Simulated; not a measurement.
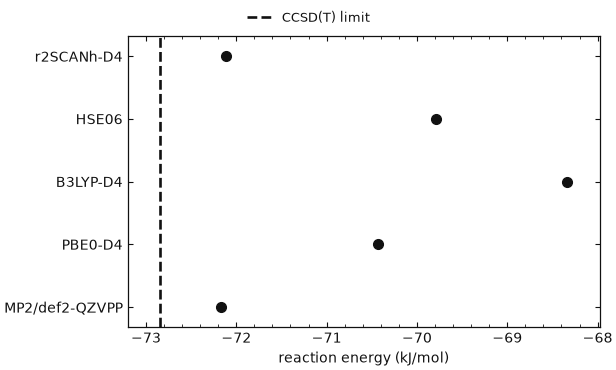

Electronic reaction energy of CH₆AlBO (C[BH][AlH][OH]) + BNH₄SeO (NB(O)[SeH]) → AlBH₄SeO ([OH][AlH][BH][SeH]) + CH₆BNO (CB(N)O) (SMILES in brackets) at several levels (functionals in def2-TZVPP unless a basis is named), isolated molecules at PBE0-D4 triple-zeta geometries, minima by their frequencies, no zero-point or thermal terms. The line is frozen-core CCSD(T) at the basis limit (MP2 extrapolated from triple and quadruple zeta, plus CCSD(T) less MP2 in a smaller set). No dispersion term is added to HSE06. The distance of MP2/def2-QZVPP to the limit includes basis error.

**Which level comes closest to the line (CCSD(T) limit), and which misses most?**

Closest MP2/def2-QZVPP (−72.2 kJ/mol), against −72.8 kJ/mol; farthest B3LYP-D4 (−68.3 kJ/mol).

**What do zero-point energy and temperature add?**

Zero-point change 7.0 kJ/mol; at 298.15 K and 1 bar the CCSD(T) limit plus thermal terms gives an enthalpy of reaction of −67.7 and a free energy of −64.2 kJ/mol (harmonic PBE0-D4 modes, ideal gas).

Known limits of this run: no scalar relativity up to krypton; outer-core shells are correlated without core-valence functions, which makes the correlated values less sure; one conformer of each flexible molecule.
